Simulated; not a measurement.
```sh
dft run in.yaml --threads 2 --pin off --events-out ev --progress --plain --max-ram 4352MiB
```

```yaml
crystal:
  periodic: [false, false, false]
  atoms:
    - {symbol: C, position_ang: [-1.976126, 1.160760, 0.280110]}
    - {symbol: N, position_ang: [-1.024767, 0.565103, 0.138347]}
    - {symbol: Zn, position_ang: [1.729493, -1.165765, -0.278240]}
    - {symbol: H, position_ang: [4.153769, -2.921563, -0.335823]}
    - {symbol: H, position_ang: [-2.884156, 1.729392, 0.415640]}
    - {symbol: H, position_ang: [-0.109026, -0.009631, 0.000931]}
    - {symbol: H, position_ang: [4.300260, -2.537713, -0.961893]}
basis:
  gaussian: {orbitals: def2-TZVPP}
total_charge: 1
correlation: {method: ccsd_t, frozen_orbitals: {C: 1, H: 0, "N": 1, Zn: 9}}
```

Work out the structure from the coordinates.

The species is CH₄NZn⁺. Judged by distances it falls into 3 fragments: CH2N, Zn, H2. All atoms lie on one plane. Coordination: 1 C linear; 1 N linear.

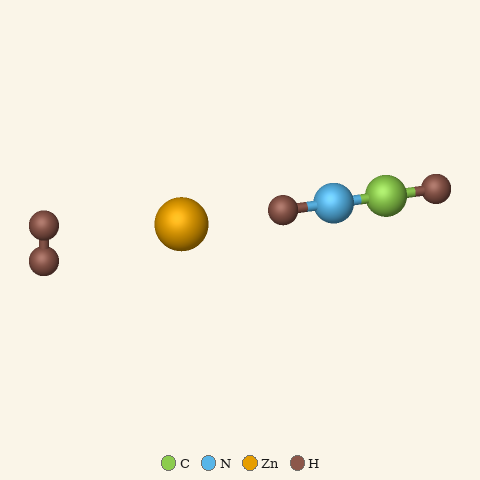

Timing: a run of the calculation behind this (7 atoms in its input) took 62 s on 2 threads of Arm Neoverse V1. The host was shared, and the program was a development build.
